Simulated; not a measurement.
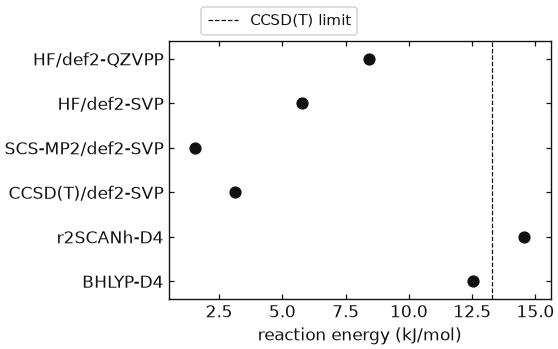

Electronic reaction energy of SiBrCl (Cl[Si]Br) [singlet] + NH₃ (N) → SiNH₂Br (N[Si]Br) [singlet] + HCl (Cl) (SMILES in brackets) at several levels (functionals in def2-TZVPP unless a basis is named), isolated molecules at PBE0-D4 triple-zeta geometries, minima by their frequencies, no zero-point or thermal terms. The line is frozen-core CCSD(T) at the basis limit (MP2 extrapolated from triple and quadruple zeta, plus CCSD(T) less MP2 in a smaller set). The distance of HF/def2-SVP, SCS-MP2/def2-SVP and CCSD(T)/def2-SVP to the limit includes basis error. The limit lies 4.1 kJ/mol from CCSD(T)/def2-TZVPP, so the line itself is uncertain by a part of that.

Q: What do zero-point energy and temperature add?

A: Zero-point change −6.7 kJ/mol; at 298.15 K and 1 bar the CCSD(T) limit plus thermal terms gives an enthalpy of reaction of 6.0 and a free energy of 9.3 kJ/mol (harmonic PBE0-D4 modes, ideal gas).

Q: Give the values.

A:
| level | kJ/mol | less CCSD(T) limit |
| --- | --- | --- |
| HF/def2-QZVPP | 8.4 | −4.9 |
| HF/def2-SVP | 5.8 | −7.5 |
| SCS-MP2/def2-SVP | 1.6 | −11.7 |
| CCSD(T)/def2-SVP | 3.1 | −10.2 |
| r2SCANh-D4 | 14.6 | 1.3 |
| BHLYP-D4 | 12.5 | −0.8 |
| CCSD(T) limit | 13.3 | 0.0 |

Note: no scalar relativity up to krypton; outer-core shells are correlated without core-valence functions, which makes the correlated values less sure.
